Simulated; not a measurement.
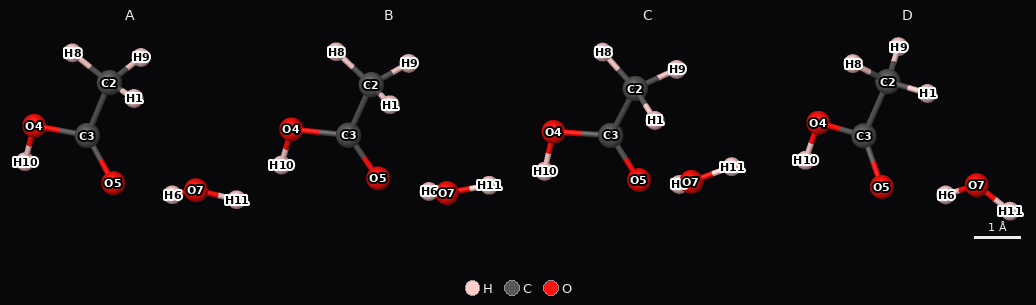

4 geometries from one relaxation of C2H6O3 (started from a transition state, displaced along its imaginary mode), in shuffled order. Style: ball-and-stick. Shown at a tilt.

Theory: RKS PBE0-D4/def2-TZVP. Set-up: force threshold 0.005 eV/Å; at most 200 steps.

### Order the frames from highest to lowest energy.

C, B, A, D. They are steps 0, 3, 10, 29, at +157.6 kJ/mol, +6.12 kJ/mol, +1.53 kJ/mol relative to the last. Over 24 accepted moves (29 points after the start) the energy falls by 157.6 kJ/mol. The largest force component goes from 8.9 to 0.0044 eV/Å. The line search rejected the trial steps at points 7, 9, 15, 19, 28 of the run, counted from 0. H11 moves most after the best rigid fit: 1.08 Å. Largest moves by element: H 1.08 Å, O 0.69 Å, C 0.26 Å. Among the contacts that change: H6–O7 0.849 → 0.970 Å, H1–C2 1.107 → 1.088 Å, C3–O4 1.323 → 1.339 Å, O7–H11 0.969 → 0.959 Å. Among the angles between lasting bonds that change: H1–C2–H8 127.7° → 110.0°, H1–C2–C3 95.8° → 110.0°, H1–C2–H9 100.3° → 110.9°. Among other motions, groups turn about C2–C3 by about 65°.

The PBE0-D4/def2-TZVP run behind this (11 atoms in its input) needed 80 s (wall time) on 4 threads of Intel Xeon Platinum 8259CL. The command was `dft run in.yaml --threads 4 --pin off --events-out ev --progress --plain --max-ram 9574MiB`. The host was shared, and the program was a development build.
